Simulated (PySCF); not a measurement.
**C5H3FOP2 (SMILES O=Cc1pcpcc1F): density, localisation and related maps**

```xyz
12

O    -2.4606   -1.9019   -0.4722
C    -2.0899   -0.7947   -0.1690
C    -0.6561   -0.4101   -0.0879
P     0.4762   -1.7192   -0.3804
C     2.0107   -0.9540   -0.2175
P     2.4691    0.6781    0.1380
C     0.9452    1.4717    0.3186
C    -0.3226    0.9161    0.2041
F    -1.3399    1.7629    0.3950
H    -2.8190    0.0109    0.0753
H     2.8605   -1.6331   -0.3692
H     0.9671    2.5414    0.5511
```

Geometry: PBE0-D3(BJ)/def2-SVP.

Level of theory: PySCF, PBE0/pcSseg-1, SCF density, gas phase, non-relativistic.

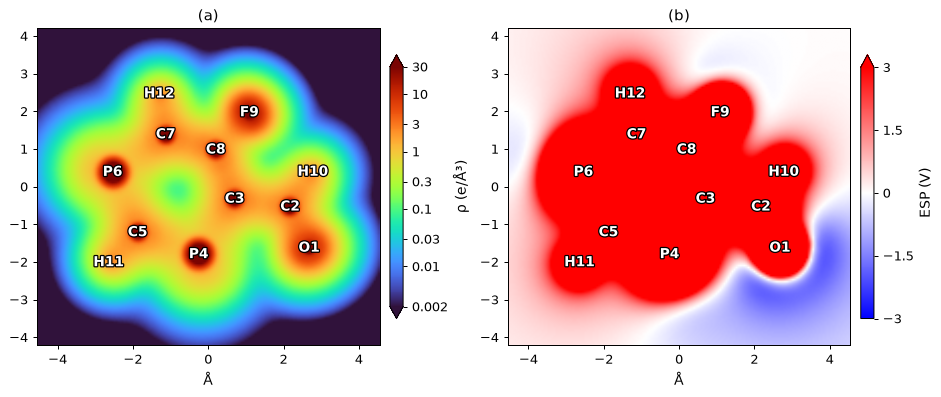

Figure 1. (a) electron density; (b) molecular electrostatic potential on the molecular plane.

Question: What does the map show?

Answer:
- The section cuts through O, C, P, F and H sites.
- C–O (1.21 Å): ρ at the midpoint is about 3.3 e/Å³.
- C–F (1.34 Å): ρ is about 2.3 e/Å³ halfway.
- C–C (1.39 Å): ρ is about 2.1 e/Å³ halfway.
- C–P (1.72 Å): ρ is about 1.3 e/Å³ halfway.
- C–H (1.09 Å): ρ at the midpoint is about 2 e/Å³.
- In this plane, outside the dense part of the molecule, the potential is most negative (−1.9 V) near O1.

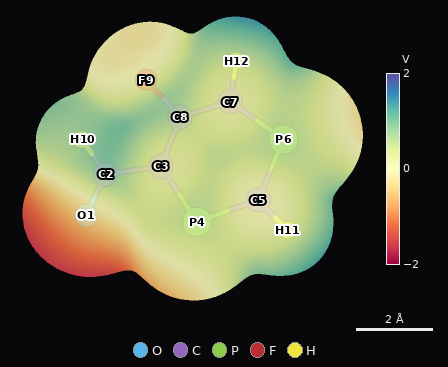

Figure 2. The molecular electrostatic potential painted on the density surface at 0.002 e/bohr³, seen across its widest extent; red is negative and blue positive.

Question: Which sites attract a positive test charge, and which a negative one?

Answer: A positive charge is drawn to the negative regions and a negative charge to the positive ones. The most negative region (about −1.6 V) lies over O1, the most positive (about +1.4 V) over H12. O1 is a likely acceptor of a hydrogen bond.

Question: How polar is the molecule by this calculation?

Answer: Its dipole moment is 2.93 D.

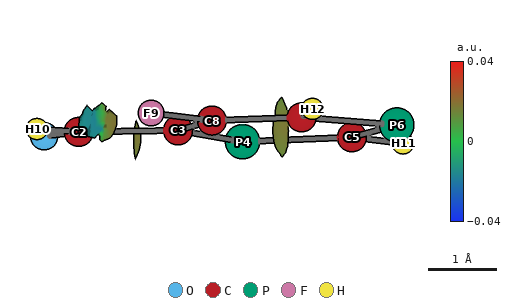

Figure 3. Non-covalent interaction (NCI) plot: the surface where the reduced density gradient is 0.4, for densities under 0.05 a.u., coloured by sign(λ₂)ρ; seen from one side.

Question: What holds or crowds the atoms apart from the covalent bonds?

Answer:
- Between H10 and C2 on one side and F9 and C8 on the other: a weak contact, attractive (blue-green) on one side and crowded (olive to red) on the other
- Between P4 and C3 on one side and O1 and C2 on the other: a weak contact, attractive (blue-green) on one side and crowded (olive to red) on the other
- Inside the ring or cage of C3, P4, C5, P6, C7 and C8: steric crowding (red)

Cost: the PBE0/pcSseg-1 NMR shielding run behind this (12 atoms in its input) needed 28 s (wall time) on one thread of Arm Neoverse V2, with a peak memory of 0.84 GiB. The host was shared, so the time is rough.
